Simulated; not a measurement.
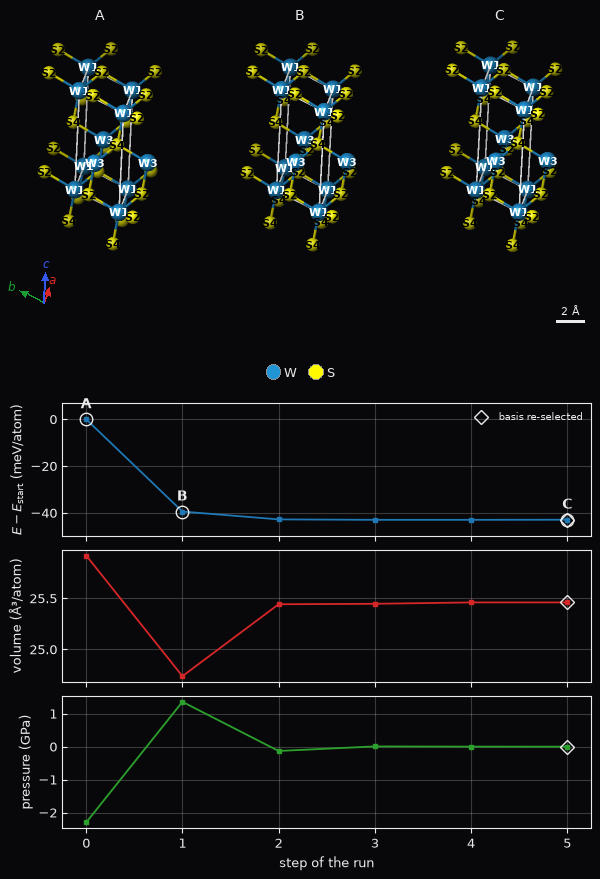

Frames of a relaxation of solid WS (built on the zinc blende type), marked on the history of the run. A ball-and-stick model of the reduced cell, seen from a free direction. Lengths and directions refer to the drawn axes.

Case: antiferromagnetic, doubled cell, propagation vector (0, 0, 1/2).

These are results of DFT r2SCAN+U, scalar-relativistic, plane waves, PAW, not measurements. Set-up: plane-wave cutoff 500 eV; k-point mesh 12 × 12 × 6; occupations gaussian; smearing width 0.1 eV; U W 6.2 eV; collinear spin; cell and atoms relaxed; force threshold 0.01 eV/Å; at most 60 steps.

**Describe the path.**

After 4 accepted moves (5 points after the start) the energy has fallen by 42.9 meV per atom. Largest force component: 0.41 eV/Å at the start, 0.00011 eV/Å at the end. Pressure: −2.30 GPa at the start and 0.00 GPa at the end. The SCF was repeated once at an unchanged geometry on a basis and grid sized afresh for the cell, which shifted the energy by 0.1 meV per atom at most. The largest moves relative to the cell, 0.023 Å, are those of W1, S2, W3 and S4. W3 goes along [−1 −1 3]. Largest moves by element: W 0.023 Å, S 0.023 Å. Cell: a = b 4.185 → 4.059 Å (−3.0 %), c 7.249 → 7.512 Å (+3.6 %), α 73.2° → 74.3°, β 73.2° → 74.3°. Volume −1.8 %. Near-neighbour distances that change, for instance: S2–W3 2.563 → 2.723 Å, W1–S2 2.563 → 2.491 Å. The space group (tolerance 0.01 Å) goes from F-43m (No. 216) to R3m (No. 160). The run may lie on a higher electronic state than the lowest, so the end point isn't shown to be the ground-state structure. Energy changes below include the shifts from bases selected anew. From step 0 to 1: volume −4.6 %, energy −39.4 meV per atom. From step 1 to 5: volume +2.9 %, energy −3.5 meV per atom.

The r2SCAN+U cell relaxation behind this (4 atoms in its input) took 6.6 min of wall time on one thread of Intel Xeon Platinum 8375C (Ice Lake), with a peak memory of 1.2 GiB. Command: `dft run input.yaml --threads 1 --pin off --max-ram 2560MiB --backend cpu --events-out ev --progress --plain --runs-dir out`. The host was shared with other jobs. The program was a development build.
